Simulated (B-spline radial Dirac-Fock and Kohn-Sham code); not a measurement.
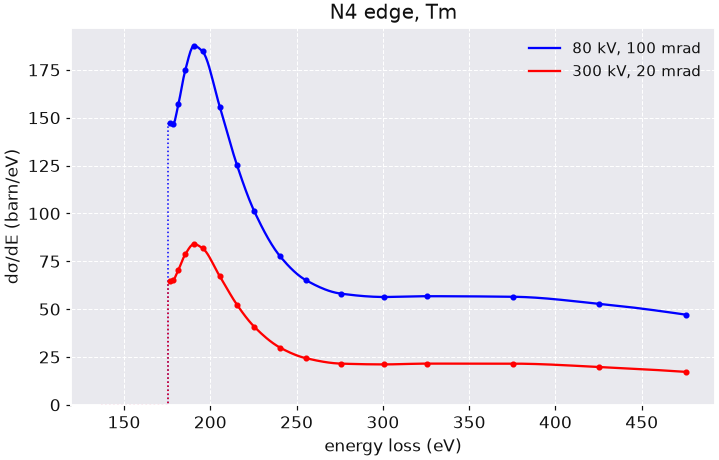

Energy-differential cross section of an inner-shell edge in electron energy loss, for the beam voltage and collection angle in the key. It refers to neutral thulium, N4 (4d3/2) edge at 175.5 eV. Method: the first Born approximation on oscillator strengths in a Dirac–Hartree–Slater potential with a Latter tail, continuum alone (no white lines or fine structure) (computed with a B-spline radial atomic code).

What shape has the edge at 80 kV, 100 mrad?

A delayed maximum about 15 eV above the edge; the outgoing f wave must pass a centrifugal barrier.

What partial cross section goes with a 100 eV window at 80 kV, 100 mrad?

11200 barn.
